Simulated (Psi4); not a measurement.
# NO+ (SMILES N#[O+]): TPSSh/aug-cc-pVTZ

What is the energy change on altering one bond length of NO+ at TPSSh/aug-cc-pVTZ? 

The results are computed with Psi4 1.11.

2 further runs of the same task are left out: 2 set aside as unsound or not needed.

## Step 1: The molecule

NO+ has 2 atoms, charge +1, and is taken as a singlet. SMILES: `N#[O+]`. Geometry: the measured bond length.

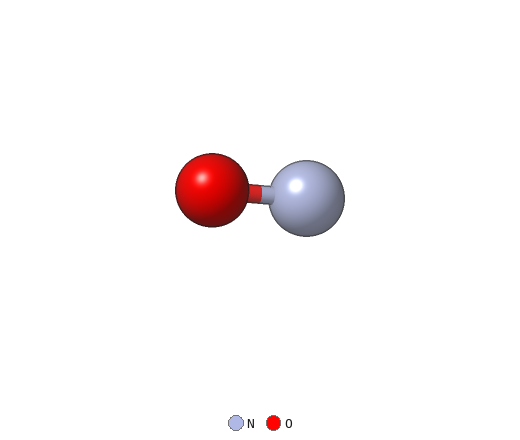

Viewed from a chosen angle; nitrogen light blue, oxygen red.

## Step 2: The energy at TPSSh/aug-cc-pVTZ

Contents of no.py:

```python
import psi4

psi4.set_memory(1600000000)
psi4.set_num_threads(1)
psi4.core.set_output_file('output.dat', False)

mol = psi4.geometry("""
1 1
N      0.000000     0.000000     0.000000
O      0.000000     0.000000     1.063220
units angstrom
symmetry c1
""")

options = {'basis': 'aug-cc-pVTZ', 'reference': 'rks', 'puream': True, 'e_convergence': 1e-09, 'd_convergence': 1e-08, 'scf_type': 'pk', 'dft_radial_points': 99, 'dft_spherical_points': 590}
psi4.set_options(options)

result, w = psi4.energy('tpssh', return_wfn=True)
psi4.oeprop(w, 'MULLIKEN_CHARGES', 'DIPOLE', 'QUADRUPOLE', title='TPSSH')
print(f'total energy {result:.8f} hartree = {result * 27.211386:.5f} eV')
for k, v in sorted(psi4.core.scalar_variables().items()):
    print(f'{k:45s} {v:18.10f}')
```

The run is started by

```
$ python no.py
```

output.dat:

```text
=> Loading Basis Set <=

    Name: AUG-CC-PVTZ
    Role: ORBITAL
    Keyword: BASIS

         ---------------------------------------------------------
                                   SCF
                              RKS Reference
                        1 Threads,   1525 MiB Core
         ---------------------------------------------------------

  ==> Geometry <==

    Molecular point group: c1
    Full point group: C_inf_v

    Geometry (in Angstrom), charge = 1, multiplicity = 1:

       Center              X                  Y                   Z               Mass
    ------------   -----------------  -----------------  -----------------  -----------------
         N            0.000000000000     0.000000000000    -0.566908446262    14.003074004430
         O            0.000000000000     0.000000000000     0.496311553738    15.994914619570

  Running in c1 symmetry.

  Rotational constants: A = ************  B =      1.99727  C =      1.99727 [cm^-1]
  Rotational constants: A = ************  B =  59876.68531  C =  59876.68531 [MHz]
  Nuclear repulsion =   27.871864522413048

  Charge       = 1
  Multiplicity = 1
  Electrons    = 14
  Nalpha       = 7
  Nbeta        = 7

  ==> Algorithm <==

  SCF Algorithm Type is PK.
  DIIS enabled.
  MOM disabled.
  Fractional occupation disabled.
  Guess Type is SAD.
  Energy threshold   = 1.00e-09
  Density threshold  = 1.00e-08
  Integral threshold = 1.00e-12

  ==> Primary Basis <==

  Basis Set: AUG-CC-PVTZ
    Blend: AUG-CC-PVTZ
    Number of shells: 28
    Number of basis functions: 92
    Number of Cartesian functions: 110
    Spherical Harmonics?: true
    Max angular momentum: 3

  ==> DFT Potential <==

   => LibXC <=

    Version 7.1.2

   => Composite Functional: TPSSH <=

    TPSSh Hyb-GGA Exchange-Correlation Functional

    Deriv               =              1
    GGA                 =           TRUE
    Meta                =           TRUE

    Exchange Hybrid     =           TRUE
    MP2 Hybrid          =          FALSE

   => Exchange Functionals <=

    0.9000   Tao, Perdew, Staroverov & Scuseria

   => Exact (HF) Exchange <=

    0.1000               HF

   => Correlation Functionals <=

    1.0000   Tao, Perdew, Staroverov & Scuseria

   => LibXC Density Thresholds  <==

    XC_HYB_MGGA_XC_TPSSH:  1.00E-15

   => Molecular Quadrature <=

    Radial Scheme          =       TREUTLER
    Pruning Scheme         =           NONE
    Nuclear Scheme         =       TREUTLER

    Blocking Scheme        =         OCTREE
    BS radius alpha        =              1
    Pruning alpha          =              1
    Radial Points          =             99
    Spherical Points       =            590
    Total Points           =         115259
    Total Blocks           =            937
    Max Points             =            256
    Max Functions          =             92
    Weights Tolerance      =       1.00E-15

  ==> Integral Setup <==

  Using in-core PK algorithm.
   Calculation information:
      Number of atoms:                   2
      Number of AO shells:              28
      Number of primitives:             60
      Number of atomic orbitals:       110
      Number of basis functions:        92

      Integral cutoff                 1.00e-12
      Number of threads:                 1

  Performing in-core PK
  Using 18305562 doubles for integral storage.
  We computed 82621 shell quartets total.
  Whereas there are 82621 unique shell quartets.

  ==> DiskJK: Disk-Based J/K Matrices <==

    J tasked:                  Yes
    K tasked:                  Yes
    wK tasked:                  No
    Memory [MiB]:              546
    Schwarz Cutoff:          1E-12

  Cached 50.1% of DFT collocation blocks in 0.355 [GiB].

  Minimum eigenvalue in the overlap matrix is 2.4345727848E-04.
  Reciprocal condition number of the overlap matrix is 4.8924552603E-05.
    Using symmetric orthogonalization.

  ==> Pre-Iterations <==

  SCF Guess: Superposition of Atomic Densities via on-the-fly atomic UHF (no occupation information).

   -------------------------
    Irrep   Nso     Nmo
   -------------------------
     A         92      92
   -------------------------
    Total      92      92
   -------------------------

  ==> Iterations <==

                        Total Energy        Delta E     RMS |[F,P]|

   @RKS iter SAD:  -129.74858589776855   -1.29749e+02   0.00000e+00
   @RKS iter   1:  -129.58780325554935    1.60783e-01   1.32328e-03 DIIS/ADIIS
   @RKS iter   2:  -129.59032259313983   -2.51934e-03   1.01751e-03 DIIS/ADIIS
   @RKS iter   3:  -129.58795237282899    2.37022e-03   1.34954e-03 DIIS/ADIIS
   @RKS iter   4:  -129.59310705906239   -5.15469e-03   6.46429e-05 DIIS
   @RKS iter   5:  -129.59311753945914   -1.04804e-05   9.73627e-06 DIIS
   @RKS iter   6:  -129.59311783129451   -2.91835e-07   1.15368e-06 DIIS
   @RKS iter   7:  -129.59311783550530   -4.21079e-09   8.22532e-08 DIIS
   @RKS iter   8:  -129.59311783552189   -1.65983e-11   4.08411e-09 DIIS
  Energy and wave function converged.

  ==> Post-Iterations <==

   Electrons on quadrature grid:
      Ntotal   =   14.0000000184 ; deviation = 1.835e-08

    Orbital Energies [Eh]
    ---------------------

    Doubly Occupied:

       1A    -19.685662     2A    -14.882476     3A     -1.745177
       4A     -1.072103     5A     -0.961220     6A     -0.961220
       7A     -0.890732

    Virtual:

       8A     -0.506865     9A     -0.506865    10A     -0.181973
      11A     -0.127025    12A     -0.127025    13A     -0.122785
      14A     -0.062789    15A     -0.032241    16A     -0.032241
      17A      0.038477    18A      0.042200    19A      0.042200
      20A      0.115233    21A      0.210577    22A      0.210577
      23A      0.227384    24A      0.241858    25A      0.241858
      26A      0.300772    27A      0.336273    28A      0.336273
      29A      0.392337    30A      0.392337    31A      0.398014
      32A      0.578832    33A      0.723129    34A      0.723129
      35A      0.866606    36A      0.866606    37A      0.907011
      38A      0.938631    39A      0.938631    40A      1.046066
      41A      1.046066    42A      1.146512    43A      1.146512
      44A      1.183283    45A      1.284788    46A      1.403190
      47A      1.403190    48A      1.566937    49A      1.566937
      50A      1.595479    51A      1.595479    52A      1.815651
      53A      1.887876    54A      1.887876    55A      2.068867
      56A      2.068867    57A      2.153225    58A      2.153225
      59A      2.252191    60A      2.577564    61A      2.916293
      62A      2.916293    63A      3.609675    64A      3.849811
      65A      3.849811    66A      4.007655    67A      4.007656
      68A      4.036483    69A      4.036483    70A      4.048039
      71A      4.211751    72A      4.211751    73A      4.272054
      74A      4.273228    75A      4.273228    76A      5.000465
      77A      5.043438    78A      5.043438    79A      5.610773
      80A      5.610773    81A      6.000868    82A      6.000869
      83A      6.110214    84A      6.110217    85A      6.466274
      86A      6.466274    87A      6.830124    88A      6.860191
      89A      6.860191    90A      6.982973    91A     12.914039
      92A     17.614000

    Final Occupation by Irrep:
              A
    DOCC [     7 ]
    NA   [     7 ]
    NB   [     7 ]

  @RKS Final Energy:  -129.59311783552189

   => Energetics <=

    Nuclear Repulsion Energy =             27.8718645224130483
    One-Electron Energy =                -225.2327402529106166
    Two-Electron Energy =                  81.3422779173446600
    DFT Exchange-Correlation Energy =     -13.5745200223689615
    Empirical Dispersion Energy =           0.0000000000000000
    VV10 Nonlocal Energy =                  0.0000000000000000
    Total Energy =                       -129.5931178355218947

Computation Completed

Properties will be evaluated at   0.000000,   0.000000,   0.000000 [a0]

Properties computed using the SCF density matrix

 Multipole Moments:

 ------------------------------------------------------------------------------------
     Multipole            Electronic (a.u.)      Nuclear  (a.u.)        Total (a.u.)
 ------------------------------------------------------------------------------------

 L = 1.  Multiply by 2.5417464519 to convert [e a0] to [Debye]
 Dipole X            :         -0.0000000            0.0000000           -0.0000000
 Dipole Y            :          0.0000000            0.0000000            0.0000000
 Dipole Z            :         -0.1468486            0.0040314           -0.1428172
 Magnitude           :                                                    0.1428172

 ------------------------------------------------------------------------------------

	total time  =         12 seconds =       0.20 minutes

Properties will be evaluated at   0.000000,   0.000000,   0.000000 [a0]

Properties computed using the TPSSH density matrix

 Multipole Moments:

 ------------------------------------------------------------------------------------
     Multipole            Electronic (a.u.)      Nuclear  (a.u.)        Total (a.u.)
 ------------------------------------------------------------------------------------

 L = 1.  Multiply by 2.5417464519 to convert [e a0] to [Debye]
 Dipole X            :         -0.0000000            0.0000000           -0.0000000
 Dipole Y            :          0.0000000            0.0000000            0.0000000
 Dipole Z            :         -0.1468486            0.0040314           -0.1428172
 Magnitude           :                                                    0.1428172

 L = 2.  Multiply by 1.3450342976 to convert [e a0^2] to [Debye ang]
 Quadrupole XX       :         -5.7652357            0.0000000           -5.7652357
 Quadrupole XY       :         -0.0000000            0.0000000           -0.0000000
 Quadrupole XZ       :          0.0000000            0.0000000            0.0000000
 Quadrupole YY       :         -5.7652357            0.0000000           -5.7652357
 Quadrupole YZ       :         -0.0000000            0.0000000           -0.0000000
 Quadrupole ZZ       :        -20.4024362           15.0709562           -5.3314800
 Traceless XX        :          4.8790668           -5.0236521           -0.1445852
 Traceless YY        :          4.8790668           -5.0236521           -0.1445852
 Traceless ZZ        :         -9.7581337           10.0473042            0.2891705

 ------------------------------------------------------------------------------------
  Mulliken Charges: (a.u.)
   Center  Symbol    Alpha    Beta     Spin     Total
       1     N     3.13764  3.13764  0.00000  0.72472
       2     O     3.86236  3.86236  0.00000  0.27528

   Total alpha =  7.00000, Total beta =  7.00000, Total charge =  1.00000
```

Standard output:

```text
total energy -129.59311784 hartree = -3526.40835 eV
CURRENT ENERGY                                   -129.5931178355
CURRENT REFERENCE ENERGY                         -129.5931178355
DD SOLVATION ENERGY                                 0.0000000000
DFT FUNCTIONAL TOTAL ENERGY                      -129.5931178355
DFT TOTAL ENERGY                                 -129.5931178355
DFT VV10 ENERGY                                     0.0000000000
DFT XC ENERGY                                     -13.5745200224
GRID ELECTRONS ALPHA                                7.0000000092
GRID ELECTRONS BETA                                 7.0000000092
GRID ELECTRONS TOTAL                               14.0000000184
NUCLEAR REPULSION ENERGY                           27.8718645224
ONE-ELECTRON ENERGY                              -225.2327402529
PCM POLARIZATION ENERGY                             0.0000000000
PE ENERGY                                           0.0000000000
SCF ITERATION ENERGY                             -129.5931178355
SCF ITERATIONS                                      8.0000000000
SCF TOTAL ENERGY                                 -129.5931178355
TWO-ELECTRON ENERGY                                81.3422779173
XC GRID RADIAL POINTS                              99.0000000000
XC GRID SPHERICAL POINTS                          590.0000000000
XC GRID TOTAL POINTS                           115259.0000000000
```

Wall time 13 s (1 thread of Intel Xeon Platinum 8375C at 2.90GHz (Ice Lake), shared host); peak memory 0.72 GiB.

(Continued in part 2 of 2.)
